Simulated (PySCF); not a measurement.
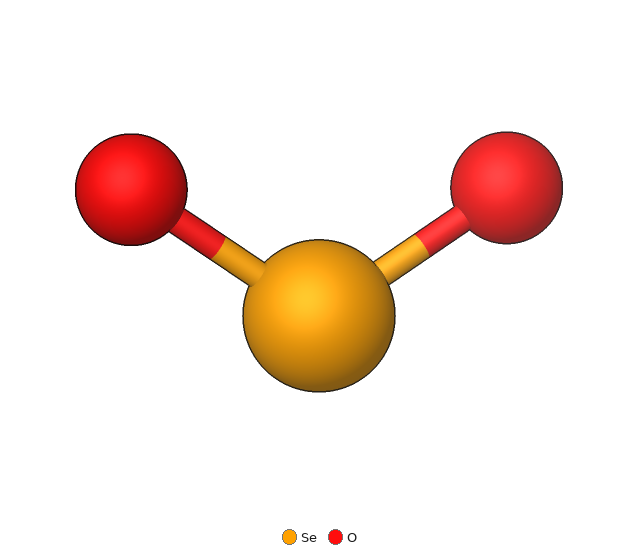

Rendered structure (ball-and-stick style). Every bond is drawn as one stick, whatever its order.

> Which formula does it have?

SeO2, 3 atoms: 1 selenium and 2 oxygen.

> How many bonds of each kind are drawn?

2 O–Se. Sticks follow a distance rule.

> Give the symmetry (Schoenflies symbol).

C2v.

More results for the same structure follow; atom numbers are the same in all pictures, views and colours differ. Computed geometry: B3LYP/def2-TZVP optimisation.

**Geometry**

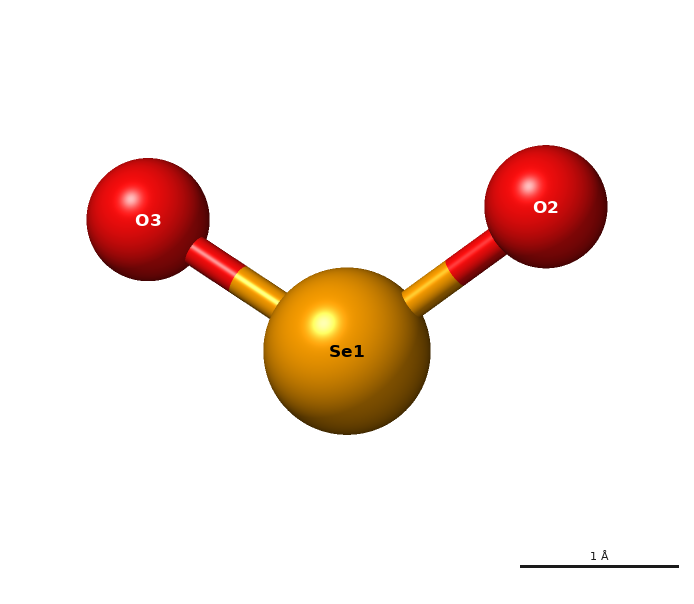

Numbered structure.

List the bonds and their lengths.

```csv
bond,length (Å)
Se1–O2,1.612
Se1–O3,1.612
```

**Electronic properties**

Properties computed with RKS-based B3LYP, Se def2-TZVP, O def2-TZVP; non-relativistic; density fitting (PySCF 2.14.0).

Predict the main results.

- dipole moment: 2.87 D
- HOMO energy (Kohn–Sham orbital): −8.91 eV
- LUMO energy (Kohn–Sham orbital): −4.37 eV
- HOMO–LUMO gap: 4.54 eV
- mean static polarisability: 27.8 bohr³
- ideal-gas entropy at 298 K (rigid rotor, harmonic): 262.6 J/(mol K)
- harmonic zero-point energy: 14.1 kJ/mol

**Vibrations**

Harmonic vibrations computed with RKS-based B3LYP, Se def2-TZVP, O def2-TZVP; non-relativistic; density fitting (PySCF 2.14.0) at a stationary point of the same level.

> How many vibrational modes are there, and where do they lie?

3 modes: 373, 972, 1009 cm⁻¹.

**Charges**

The questions are on atomic polar tensor charges. Properties computed with RKS-based B3LYP, Se def2-TZVP, O def2-TZVP; non-relativistic; density fitting (PySCF 2.14.0).

Give the atomic polar tensor charges atom by atom.

```tsv
atom	value (e)
Se1	1.08
O2	−0.54
O3	−0.54
```

The PySCF run behind this (3 atoms in its input) took 32 s of wall time on 2 threads of Arm Neoverse N1. The host was shared with other jobs, which can slow a run.
